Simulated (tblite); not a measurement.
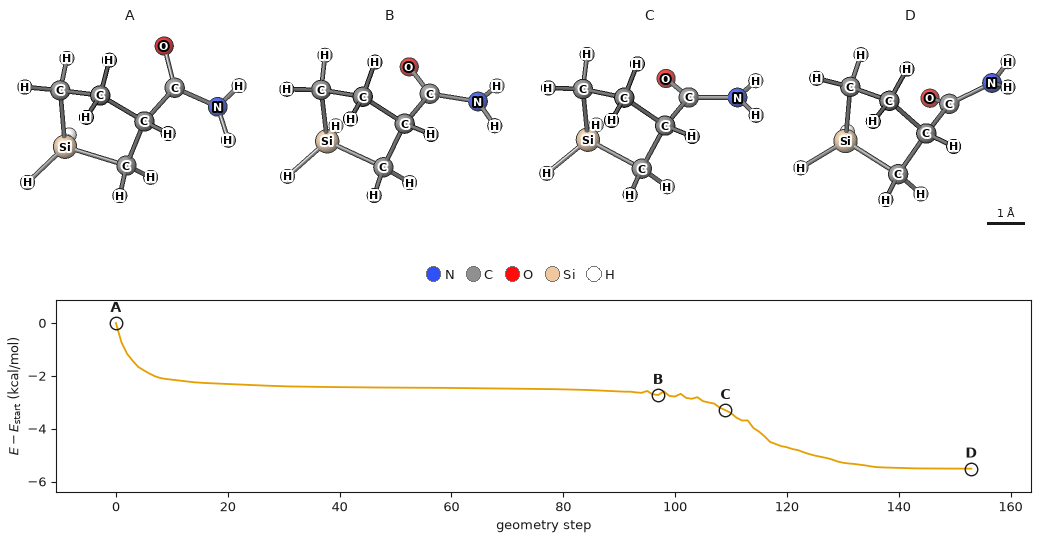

Frames of a relaxation of C5H11NOSi, marked on the history of the run. A ball-and-stick model, seen from a free direction.

Level of theory: GFN2-xTB geometry optimisation, gas phase (tblite 0.8.0). 

Describe the path.

The energy falls by 5.51 kcal/mol in 153 geometry steps. The atom that moves furthest after the best rigid fit is the O atom (1.88 Å). By element the largest moves are O 1.88 Å, H 1.81 Å, N 0.78 Å, C 0.58 Å, Si 0.17 Å. Some distances before and after: O–Si 3.935 → 2.713 Å, H–Si 1.485 → 1.452 Å, C–N 1.373 → 1.351 Å, C–Si 1.928 → 1.907 Å. Among the angles between lasting bonds that change: C–Si–H 111.4° → 118.6°, H–Si–H 114.8° → 108.8°, C–Si–H 112.3° → 117.7°. Among other motions, torsion angles change about C–C by about 80°. From step 0 to 97: the O atom moves most (1.00 Å), energy −2.72 kcal/mol. From step 97 to 109: the O atom moves most (0.38 Å), energy −0.57 kcal/mol. From step 109 to 153: an H atom moves most (0.88 Å), energy −2.21 kcal/mol.

```tsv
step	E − E(0), kcal/mol
0	0.00
1	-0.73
2	-1.16
3	-1.43
4	-1.66
5	-1.79
6	-1.91
7	-2.01
8	-2.08
9	-2.12
10	-2.14
18	-2.29
25	-2.36
33	-2.41
40	-2.43
48	-2.44
55	-2.45
63	-2.46
70	-2.48
78	-2.50
85	-2.54
93	-2.62
100	-2.78
108	-3.20
115	-4.11
123	-4.89
130	-5.29
138	-5.47
145	-5.50
153	-5.51
```

The GFN2-xTB geometry optimisation behind this (19 atoms in its input) needed 2 s on one thread of Arm Neoverse N1, with a peak memory of 0.18 GiB. The host was shared with other jobs, which can slow a run.
